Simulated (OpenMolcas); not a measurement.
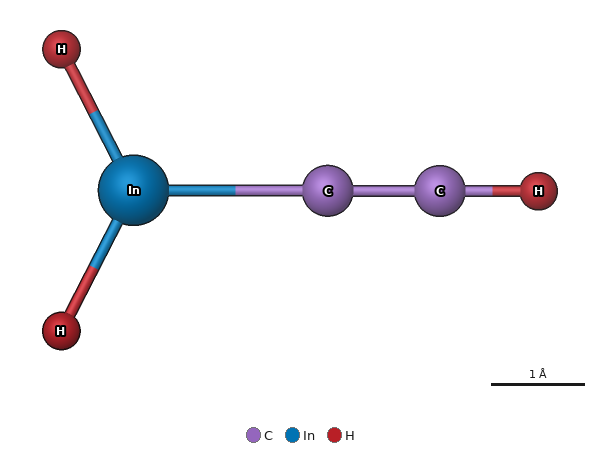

The structure (ball-and-stick view, seen on its broad side). Sticks mark near contacts.

**Excited-state calculation of C$_{2}$H$_{3}$In (part 1 of 3)**

- system: C$_{2}$H$_{3}$In, SMILES C#[C][InH2]
- method: CASPT2/ANO-RCC-VDZP, DKH2 (OpenMolcas 26.06)

Some settings of this run were made unusual or wrong on purpose. The geometry comes from this level: PBE0-D4/def2-TZVP.

### Log
```
--- Start Module: gateway ---

                                              &GATEWAY

                       available to each process: 1.9 GB of memory, 1 thread

++    Symmetry information:
      ---------------------

                    Character Table for C1

                             E
                    a        1  x, y, xy, Rz, z, xz, Ry, yz, Rx, I
--

++    Basis set information:
      ----------------------

      Basis set label: C.ANO-RCC...3S2P1D.

      Electronic valence basis set:
      ------------------
      Associated Effective Charge   6.000000 au
      Associated Actual Charge      6.000000 au
      Nuclear Model: Point charge

      Shell  nPrim  nBasis  Cartesian Spherical Contaminant
         s      14       3        X
         p       9       2        X
         d       4       1                 X

      Basis set label: IN.ANO-RCC...6S5P3D1F.

      Electronic valence basis set:
      ------------------
      Associated Effective Charge  49.000000 au
      Associated Actual Charge     49.000000 au
      Nuclear Model: Point charge

      Shell  nPrim  nBasis  Cartesian Spherical Contaminant
         s      22       6        X
         p      19       5        X
         d      13       3                 X
         f       5       1                 X

      Basis set label: H.ANO-RCC...2S1P.

      Electronic valence basis set:
      ------------------
      Associated Effective Charge   1.000000 au
      Associated Actual Charge      1.000000 au
      Nuclear Model: Point charge

      Shell  nPrim  nBasis  Cartesian Spherical Contaminant
         s       8       2        X
         p       4       1        X
--

++    Molecular structure info:
      -------------------------

                    ************************************************
                    **** Cartesian Coordinates / bohr, angstrom ****
                    ************************************************

     Center  Label                x              y              z                     x              y              z
        1      C1              -0.352623      -3.643392       0.028535             -0.186600      -1.928000       0.015100
        2      C2              -0.133037      -1.367028       0.011149             -0.070400      -0.723400       0.005900
        3      IN3              0.249255       2.577397      -0.020031              0.131900       1.363900      -0.010600
        4      H4              -0.546131      -5.649525       0.044031             -0.289000      -2.989600       0.023300
        5      H5               1.272731       3.933465      -2.775630              0.673500       2.081500      -1.468800
        6      H6              -0.490195       4.148894       2.711757             -0.259400       2.195500       1.435000

                    ***************************************
                    *    InterNuclear Distances / bohr    *
                    ***************************************

               1 C1            2 C2            3 IN3           4 H4            5 H5            6 H6
    1 C1       0.000000
    2 C2       2.286997        0.000000
    3 IN3      6.250027        3.963030        0.000000
    4 H4       2.015504        4.302501        8.265531        0.000000
    5 H5       8.240987        6.151223        3.237243       10.153445        0.000000
    6 H6       8.242471        6.151929        3.237136       10.155240        5.767645        0.000000

                    *******************************************
                    *    InterNuclear Distances / angstrom    *
                    *******************************************

               1 C1            2 C2            3 IN3           4 H4            5 H5            6 H6
    1 C1       0.000000
    2 C2       1.210227        0.000000
    3 IN3      3.307372        2.097145        0.000000
    4 H4       1.066559        2.276785        4.373931        0.000000
    5 H5       4.360943        3.255087        1.713075        5.372972        0.000000
    6 H6       4.361728        3.255461        1.713019        5.373922        3.052106        0.000000

                    **************************************
                    *    Valence Bond Angles / degree    *
                    **************************************
                          Atom centers                 Phi
                      2 C2       1 C1       4 H4       180.00
--

            Nuclear Potential Energy            181.31654803 au

--- Stop Module: gateway /rc=_RC_ALL_IS_WELL_ ---
--- Module gateway spent 14 seconds ---

--- Start Module: seward ---

                                              &SEWARD

                       available to each process: 1.9 GB of memory, 1 thread

               SEWARD will generate:
                  Multipole Moment integrals up to order  2
                  Kinetic Energy integrals
                  Nuclear Attraction integrals (point charge)
                  One-Electron Hamiltonian integrals
                  Velocity integrals
                  Relativistic Douglas-Kroll-Hess integrals:
                    - Parametrization         : EXP
                    - DKH order of Hamiltonian: 2
                    - DKH order of Properties : 0
                         - multipole moment operators
                         - electric potential operators
                         - contact operators
                  Orbital angular momentum around (  0.1624   1.6803  -0.0130 )
                  Velocity quadrupole around (  0.1624   1.6803  -0.0130 )
                  Atomic mean-field integrals
                  RI decomposed two-electron repulsion integrals stored Cholesky style
                   - acCD auxiliary basis
                   - CD Threshold:   1.00E-04

                   Integrals are discarded if absolute value <: 1.00E-14
                   Integral cutoff threshold is set to       <: 1.00E-16

            Nuclear Potential Energy            181.31654803 au

      Basis set specifications :
      Symmetry species         a
      Basis functions           86

--- Stop Module: seward /rc=_RC_ALL_IS_WELL_ ---
--- Module seward spent 7 seconds ---

--- Start Module: rasscf ---

                                              &RASSCF

                       available to each process: 1.9 GB of memory, 1 thread

      Header of the ONEINT file:
      --------------------------

      OrdInt status: non-squared

      Cartesian coordinates in angstrom:
      -----------------------------------------------------
      No.  Label        X            Y            Z
      -----------------------------------------------------
       1   C1        -0.18660000  -1.92800000   0.01510000
       2   C2        -0.07040000  -0.72340000   0.00590000
       3   IN3        0.13190000   1.36390000  -0.01060000
       4   H4        -0.28900000  -2.98960000   0.02330000
       5   H5         0.67350000   2.08150000  -1.46880000
       6   H6        -0.25940000   2.19550000   1.43500000
      -----------------------------------------------------
      Nuclear repulsion energy =  181.31654803

++    Wave function specifications:
      -----------------------------

      Number of closed shell electrons          56
      Number of electrons in active shells       8
      Max number of holes in RAS1 space          0
      Max nr of electrons in RAS3 space          0
      Number of inactive orbitals               28
      Number of active orbitals                  8
      Number of secondary orbitals              50
      Spin quantum number                      0.0
      State symmetry                             1
--

++    Orbital specifications:
      -----------------------

      Symmetry species                           1
                                                 a
      Frozen orbitals                            0
      Inactive orbitals                         28
      Active orbitals                            8
      RAS1 orbitals                              0
      RAS2 orbitals                              8
      RAS3 orbitals                              0
      Secondary orbitals                        50
      Deleted orbitals                           0
      Number of basis functions                 86
--

++    CI expansion specifications:
      ----------------------------

      Number of CSFs                          1764
      Number of spin combinations             2485
      Number of determinants                  4900
      Number of root(s) required                 3
      Root chosen for geometry opt.              3
      CI roots used                              1     2     3
      weights                                0.333 0.333 0.333
      highest root included in the CI            3
      max. size of the explicit Hamiltonian    200
--

++    Optimization specifications:
      ----------------------------

      RASSCF algorithm: LK RI/DF
      Maximum number of macro iterations       200
      Maximum number of SX iterations          100
      Threshold for RASSCF energy            1.000E-08
      Threshold for max MO rotation          1.000E-01
      Threshold for max BLB element          1.000E-04
      Level shift parameter                  5.000E-01
      Make Quasi-Newton update
--

      The MO-coefficients are taken from the file:
      step2.RasOrb
      Title: RASSCF average (pseudo-natural) orbitals

      Total molecular charge    0.00

      ************************************************************************************************************************
      *                                            Wave function control section                                             *
      ************************************************************************************************************************

                                         RASSCF iterations: Energy and convergence statistics
                                         ----------------------------------------------------

          iter iter root      energy       change     param      element    value   shift minimum  type update hh:mm:ss
 Nr of preliminary CI iterations:   5
      Total energies have been shifted. Add                -5000.00 au
        1   1    5    0  -954.46650027    0.00E+00  -1.00E-03   33  49 1  1.33E-04*  0.29   0.00    SX    NO    0:00:00
        2   1    5    0  -954.46650040   -1.34E-07*  5.07E-04   33  49 1  4.88E-05   0.29   0.00    SX    NO    0:00:00
        3   1    4    0  -954.46650042   -1.55E-08* -2.48E-04   33  49 1  1.93E-05   0.29   0.00    SX    NO    0:00:00
        4   7    5    0  -954.46650213   -1.71E-06* -6.42E-04   33  49 1 -8.32E-05   0.29   0.00    SX    NO    0:00:00
        5   4    5    0  -954.46650220   -7.03E-08* -1.14E-03   33  49 1 -4.90E-05   0.29   1.55    QN   YES    0:00:00
        6   5    5    0  -954.46650222   -2.14E-08* -1.50E-04   24  76 1 -7.58E-05   0.29   0.67    QN   YES    0:00:00
        7   1    4    0  -954.46650223   -1.05E-08* -1.48E-04   27  42 1  1.41E-05   0.29   0.89    QN   YES    0:00:00
        8   1    4    0  -954.46650223    1.57E-09  -2.62E-05   27  42 1  7.39E-06   0.29   0.11    QN   YES    0:00:00
      Convergence after  8 iterations
        9   1    4    0  -954.46650223   -1.82E-10  -2.62E-05   27  42 1  4.21E-06   0.29   0.11    QN   YES    0:00:00

      ************************************************************************************************************************
                                                      Wave function printout:
                       occupation of active orbitals, and spin coupling of open shells (u,d: Spin up or down)
      ************************************************************************************************************************

      Note: transformation to natural orbitals
      has been made, which may change the order of the CSFs.

      printout of CI-coefficients larger than  0.05 for root  1
      energy=   -5954.595838
      conf/sym  11111111     Coeff  Weight
             1  22220000  -0.94185 0.88708
             6  22u2d000   0.16395 0.02688
            16  u22200d0   0.09845 0.00969
            20  22200200   0.11970 0.01433
            35  22ud0u0d  -0.09586 0.00919
            52  u22d0ud0  -0.05656 0.00320
            64  2202u00d  -0.06562 0.00431
            67  22020002   0.10248 0.01050
            86  u2d200ud   0.05964 0.00356
           113  02220020   0.07715 0.00595
           122  22uu0d0d  -0.07781 0.00605

      printout of CI-coefficients larger than  0.05 for root  2
      energy=   -5954.414727
      conf/sym  11111111     Coeff  Weight
             2  222ud000  -0.96586 0.93288
            51  u22du0d0  -0.05401 0.00292
           163  22u0du0d  -0.06636 0.00440
           164  22u0ud0d  -0.08703 0.00757
           231  220ud002   0.11315 0.01280
           266  u2dud0ud   0.05270 0.00278
           315  022ud200   0.05124 0.00263
           320  022ud020   0.06952 0.00483

      printout of CI-coefficients larger than  0.05 for root  3
      energy=   -5954.388942
      conf/sym  11111111     Coeff  Weight
             1  22220000  -0.14618 0.02137
             3  222u0d00   0.14577 0.02125
             6  22u2d000  -0.94076 0.88504
             9  22u2000d  -0.06423 0.00413
            81  u2d2u0d0  -0.07016 0.00492
           155  22u0d200  -0.10952 0.01200
           214  220u2d00  -0.06340 0.00402
           223  220udu0d   0.07134 0.00509
           224  220uud0d  -0.07559 0.00571
           480  02u2d020   0.06691 0.00448

      Natural orbitals and occupation numbers for root  1
      sym 1:   1.971853   1.999346   1.933545   1.935610   0.003849   0.066638   0.024372   0.064786

      Natural orbitals and occupation numbers for root  2
      sym 1:   1.962848   1.989128   1.946701   0.992116   0.998063   0.030366   0.023873   0.056905

      Natural orbitals and occupation numbers for root  3
      sym 1:   1.959312   1.998602   1.216948   1.922383   0.764901   0.082114   0.023531   0.032209

      ************************************************************************************************************************
      *                                                    Final results                                                     *
      ************************************************************************************************************************

++    Final optimization conditions:
      ------------------------------

      Average CI energy                           -5954.46650223
      RASSCF energy for state  3                  -5954.38894249
      Super-CI energy                                -0.00000000
      RASSCF energy change                            0.00000000
      Max change in MO coefficients               2.411E-05
      Max non-diagonal density matrix element    -2.619E-05
      Maximum BLB matrix element                  4.210E-06
      (orbital pair  27,  42 in symmetry   1)
      Norm of electronic gradient            9.091E-02
--
```

The OpenMolcas run behind this (6 atoms in its input) took 49 s (wall time) on one thread of AMD EPYC 7R43 (Zen 3). Command: `pymolcas step14.input > step14.log`. The host was shared with other jobs.
